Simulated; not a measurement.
Geometry relaxation of Al (part 1 of 2)

The run: geometry relaxation of Al (8 atoms in the cell). Method and program: DFT, PBE, plane waves, PAW, no spin polarisation.

The structure was built on a prototype by a generator; it need not be a known phase.

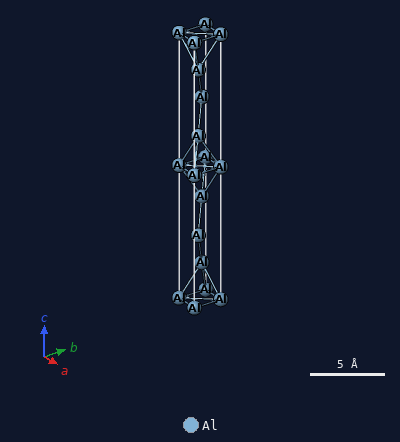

*The starting structure (ball-and-stick view of the cell of the calculation, seen slightly off an axis).*

Near neighbours in the crystal (not all of them lie inside the picture): Al has 12 Al at 2.86 to 2.87 Å.

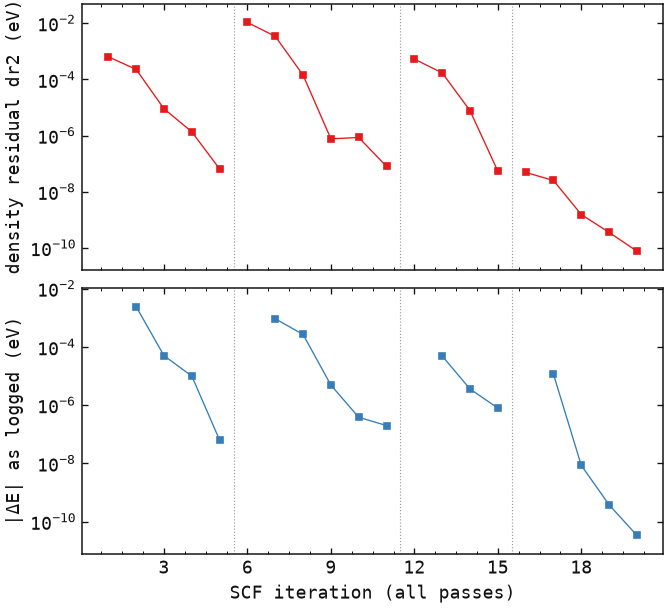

*Convergence of the self-consistent field: density residual dr2 and size of the energy change against the SCF iteration. The dotted lines part the SCF passes of the relaxation: geometry steps, rejected trials and re-solves on a re-selected basis.*

The passes take 5, 6, 4 and 5 iterations.

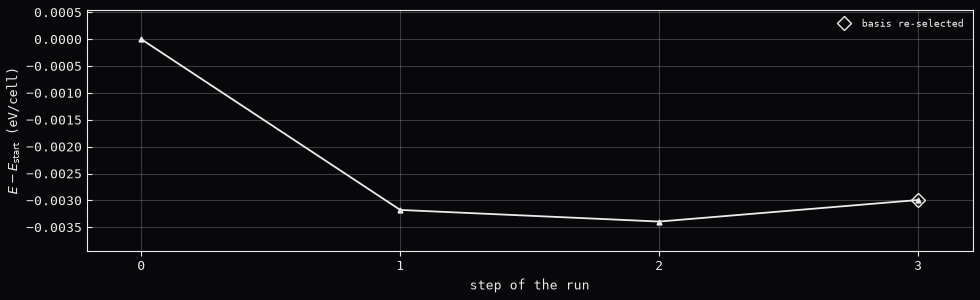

*Progress of the relaxation, step by step (the first geometry is step 0 here and step 1 in the log).*

The largest moves relative to the cell, 0.012 Å, are those of Al2, Al4, Al6 and Al8. The volume changes by −0.7 %, with a = b 2.869 → 2.865 Å (−0.2 %), c 18.670 → 18.609 Å (−0.3 %). Distances before and after: Al1–Al2 2.862 → 2.845 Å, Al1–Al1 2.869 → 2.865 Å. The space group stays P6_3/mmc (No. 194). The energy falls by 3.4 meV per cell of the calculation in 2 geometry steps. The largest force component goes from 0.058 to 0.00072 eV/Å. The pressure goes from −0.54 to 0.00 GPa. A last SCF at the same geometry on a re-selected plane-wave basis shifts the energy by +0.4 meV per cell of the calculation. (Atoms are counted from 1 in the order of the input.)

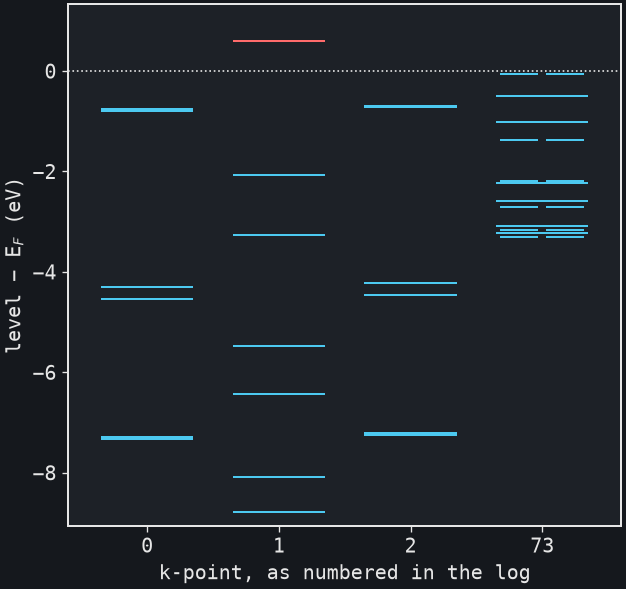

*Kohn–Sham levels near the Fermi level (dotted) at the few k-points that the log prints; levels within 0.02 eV of each other stand side by side.*

The system is metallic on the full mesh.

The input that produced these results follows, with the program's output.

## Input file
```yaml
crystal:
  lattice:
    - [2.8694187012, 0.0, 0.0]
    - [-1.4347093506, 2.4849894893, 0.0]
    - [0.0, 0.0, 18.6698620065]
  atoms:
    - { symbol: Al, position: [0.0, 0.0, 0.0] }
    - { symbol: Al, position: [0.3333333333, 0.6666666667, 0.125] }
    - { symbol: Al, position: [0.6666666667, 0.3333333333, 0.25] }
    - { symbol: Al, position: [0.3333333333, 0.6666666667, 0.375] }
    - { symbol: Al, position: [0.0, 0.0, 0.5] }
    - { symbol: Al, position: [0.6666666667, 0.3333333333, 0.625] }
    - { symbol: Al, position: [0.3333333333, 0.6666666667, 0.75] }
    - { symbol: Al, position: [0.6666666667, 0.3333333333, 0.875] }
basis:
  ecutwfc: 420
  precision: f64
kpoints:
  mp_grid: { grid: [18, 18, 3] }
hamiltonian:
  xc: pbe
scf:
  occupations: { method: cold, width: 0.025 }
  eigensolver: { kind: davidson }
output:
  forces: true
  eigenvalues: true
  stress: true
relax:
  adjacent_minimum: "off"
  f_tol: 0.05
  max_steps: 45
  cell: { stress_tol: 0.05 }
  max_displacement: 0.5
```

Run as:
```bash
dft run input.yaml --threads 1 --pin off --max-ram 2560MiB --backend cpu --events-out ev --progress --plain --runs-dir out
```

## Log
```
Engine: dft, x86_64-unknown-linux-gnu
Pseudopotentials: kind: paw
Pseudopotential: Al, paw, valence charge 3, recommended cutoff 420 eV (normal), Al.paw
Functional definition: PBE
  parameter kappa = 0.804
  parameter beta = 0.06672455060314922
  exchange = pbe_x(kappa = kappa, mu = beta*pi^2/3)
  correlation = pbe_c(beta = beta)
Crystal: 8 atoms, lattice volume = 133.125 Å³
Basis set: ecut = 420 eV, 2631 PW (Γ), exchange–correlation on 40×40×250 points (8 copies of the dense FFT grid, shifted against one another)
Bands: 20, of which v1, the nominal top of the filled ones, is band 12 counted from 1 (11 counted from 0)
Symmetry: 24 space group operations
Space group: P63/mmc (ITA 194), of the structure as read, at distance tolerance 5.1e-5 Å
k-points: 74 of 972
Non-local potential: Al, projectors of the file, l = 0: 2, l = 1: 2, l = 2: 1
PAW form: soft (Blöchl's): semilocal exchange-correlation on the pseudo side does not see the compensation charge
PAW one-centre angular grid: Al, 110 points (default); XC on 64 Gauss nodes
Initial density: superposition of atomic densities (neutral atoms: chi_scale 0, normalization atom), corrected by the library's trained network
Initial wavefunctions: pseudopotential atomic-orbital guess
Functional: x = pbe(κ = 0.804, μ = 0.2195149727645171), c = pbe(β = 0.06672455060314922)
SCF iter   1: F=—  HF=-4299.966948 eV  |F-HF|=—  |Δ(HF+E_count)|=         —  Δρ=7.11e-4  dr2=6.37e-4  ethr=1.77e-3  ⟨swp⟩=13.0  Hψ=10074  notcnv=4
preconditioner: auto → Kerker (q_TF=auto, 2.051 Å⁻¹)  [metal: Δε(μ)=0.006 eV  Ē_g=7.322 eV  σ=0.025 eV  W_gap=0.15  n_scr=12 (ndim 8)  ℏωp=15.8 eV  f_vac=0.000  D(μ)=3.62/eV (n_scr^D=12)]
SCF iter   2: F=—  HF=-4299.969324 eV  |F-HF|=—  |Δ(HF+E_count)|=   2.38e-3  S|Δr|=    0.00e0  Δρ=4.43e-4  dr2=2.26e-4  ethr=2.65e-6  ⟨swp⟩=6.8  Hψ=6373  notcnv=0  defer=124
iter 3 solved again at ethr=4.35e-8 eV; its pass at ethr=9.43e-7 eV (dr2=1.04e-5 eV) is discarded
SCF iter   3: F=—  HF=-4299.969374 eV  |F-HF|=—  |Δ(HF+E_count)|=   4.96e-5  S|Δr|=    0.00e0  Δρ=6.27e-5  dr2=9.04e-6  ethr=4.35e-8  ⟨swp⟩=4.1  Hψ=5818  notcnv=0  defer=73
eigensolver tolerance schedule: the retry pair's looser diagonalisation over-reported the residual by 0.16 of it (diagonalisation noise at 0.16 of the residual, at the tolerance the schedule requests for it); recorded, not acted on — ethr = c·dr2/N_el stays at c = 1.0e-1
SCF iter   4: F=—  HF=-4299.969384 eV  |F-HF|=—  |Δ(HF+E_count)|=   9.92e-6  S|Δr|=    0.00e0  Δρ=2.32e-5  dr2=1.36e-6  ethr=3.77e-8  ⟨swp⟩=2.6  Hψ=2527  notcnv=0  defer=54
SCF iter   5: F=-4299.969383 eV  HF=-4299.969383 eV  |F-HF|=3.87e-8  |Δ(HF+E_count)|=   6.27e-8  S|Δr|=    0.00e0  Δρ=5.43e-6  dr2=6.49e-8  ethr=5.66e-9  ⟨swp⟩=4.0  Hψ=2994  notcnv=0  defer=40
the search or the solves at the SCF's close seem to have found levels that the self-consistency loop had missed (the run counts 4). By its estimate they hold under 1e-12 electrons; where the run keeps them, the occupations were computed again with them
SCF 1 converged in 5 iterations: F = -4299.969383 eV  dr2 = 6.49e-8
  Residual-converged pass: ⟨swp⟩=4.1  Hψ=3732  notcnv=0  max |occ|·‖R‖ = 6.4e-6 eV (tolerance 6.7e-6 eV)  dr2=9.59e-8  dr2_onsite=3.11e-9  max |Δocc| = 6.5e-8
  greatest PAW one-centre occupation: 0.449 electrons in one spin orbital (limit 2), on the Al atom at site 6 (counted from 0), in its partial waves of l = 0
relax step   1: F+E_penalty+E_count = -4299.96938342 eV  Δ(F+E_penalty+E_count) = +0.000e0 eV  max|allowed force component| = 5.795e-2 eV/Å  Δτ_max = 0.0000 Å  P = -0.536 GPa  Ω = 133.125 Å³  (5 SCF iters, dr2 threshold 1.00e-7 eV, accepted)
Crystal: 8 atoms, lattice volume = 131.866 Å³
Basis set: ecut = 420 eV, 2607 PW (Γ), exchange–correlation on 40×40×250 points (8 copies of the dense FFT grid, shifted against one another)
Initial density: handed on by an earlier stage of this run
Initial wavefunctions: those handed on with the density
iter 1 solved again at ethr=2.74e-5 eV; its pass at ethr=1.00e-1 eV (dr2=6.58e-3 eV) is discarded
SCF iter   1: F=—  HF=-4299.973747 eV  |F-HF|=—  |Δ(HF+E_count)|=         —  Δρ=8.29e-4  dr2=1.06e-2  ethr=2.74e-5  ⟨swp⟩=7.5  Hψ=9443  notcnv=1
eigensolver tolerance schedule calibrated: the retry pair's looser diagonalisation under-reported the residual by θ = 0.38 (0.11/decade); ethr = c·dr2/N_el runs at the constant in force after the calibration composes with the one it found (an armed cap, an earlier calibration), c = 8.9e-2
preconditioner: auto → Kerker (q_TF=auto, 2.054 Å⁻¹)  [metal: Δε(μ)=0.009 eV  Ē_g=7.354 eV  σ=0.025 eV  W_gap=0.25  n_scr=12 (ndim 8)  ℏωp=15.8 eV  f_vac=0.000  D(μ)=3.65/eV (n_scr^D=12)]
SCF iter   2: F=—  HF=-4299.972831 eV  |F-HF|=—  |Δ(HF+E_count)|=   9.17e-4  S|Δr|=    0.00e0  Δρ=4.87e-4  dr2=3.40e-3  ethr=2.74e-5  ⟨swp⟩=2.2  Hψ=2462  notcnv=0  defer=4
iter 3 solved again at ethr=3.77e-7 eV; its pass at ethr=1.26e-5 eV (dr2=1.02e-4 eV) is discarded
SCF iter   3: F=—  HF=-4299.972565 eV  |F-HF|=—  |Δ(HF+E_count)|=   2.65e-4  S|Δr|=    0.00e0  Δρ=9.64e-5  dr2=1.41e-4  ethr=3.77e-7  ⟨swp⟩=4.5  Hψ=6564  notcnv=0  defer=8
eigensolver tolerance schedule calibrated: the retry pair's looser diagonalisation under-reported the residual by θ = 0.28 (0.18/decade); ethr = c·dr2/N_el runs at the constant in force after the calibration composes with the one it found (an armed cap, an earlier calibration), c = 3.0e-2
iter 4 closing phase opened: the close's accurate solve read dr2=8.58e-7 eV against 8.00e-7 eV; the close is withheld, and while its budget lasts the loop goes on, solving accurately
SCF iter   4: F=-4299.972560 eV  HF=-4299.972560 eV  |F-HF|=3.02e-7  |Δ(HF+E_count)|=   4.86e-6  S|Δr|=    0.00e0  Δρ=2.31e-5  dr2=7.63e-7  ethr=1.79e-7  ⟨swp⟩=2.0  Hψ=8643  notcnv=0
SCF iter   5: F=—  HF=-4299.972561 eV  |F-HF|=—  |Δ(HF+E_count)|=   3.81e-7  S|Δr|=    0.00e0  Δρ=2.30e-5  dr2=8.58e-7  ethr=1.00e-12  ⟨swp⟩=1.9  Hψ=1749  notcnv=0
SCF iter   6: F=-4299.972560 eV  HF=-4299.972560 eV  |F-HF|=6.43e-8  |Δ(HF+E_count)|=   1.99e-7  S|Δr|=    0.00e0  Δρ=4.23e-6  dr2=7.94e-8  ethr=1.00e-12  ⟨swp⟩=3.9  Hψ=3628  notcnv=0
the search or the solves at the SCF's close seem to have found levels that the self-consistency loop had missed (the run counts 6). By its estimate they hold under 1e-12 electrons; where the run keeps them, the occupations were computed again with them
SCF 2 converged in 6 iterations: F = -4299.972560 eV  dr2 = 7.94e-8
  Residual-converged pass: the last iteration was solved by the pass's rule, and is the pass (adopted: true)  max |occ|·‖R‖ = 6.6e-6 eV (tolerance 6.7e-6 eV)  dr2=7.94e-8  dr2_onsite=1.02e-9
relax step   2: F+E_penalty+E_count = -4299.97256041 eV  Δ(F+E_penalty+E_count) = -3.177e-3 eV  max|allowed force component| = 1.688e-2 eV/Å  Δτ_max = 0.0151 Å  P = +0.223 GPa  Ω = 131.866 Å³  energy of the carried Pulay correction = +5.483e-4 eV  (6 SCF iters, dr2 threshold 8.00e-7 eV, accepted)
Crystal: 8 atoms, lattice volume = 132.235 Å³
iter 1 solved again at ethr=1.15e-6 eV; its pass at ethr=1.00e-1 eV (dr2=2.76e-4 eV) is discarded
```

Run time: the run behind this (8 atoms in its input) needed 2.8 min on one thread of Intel Xeon at 2.5 GHz (Skylake/Cascade Lake), with a peak memory of 0.44 GiB. The host was shared, so the time is rough. The program was a development build.
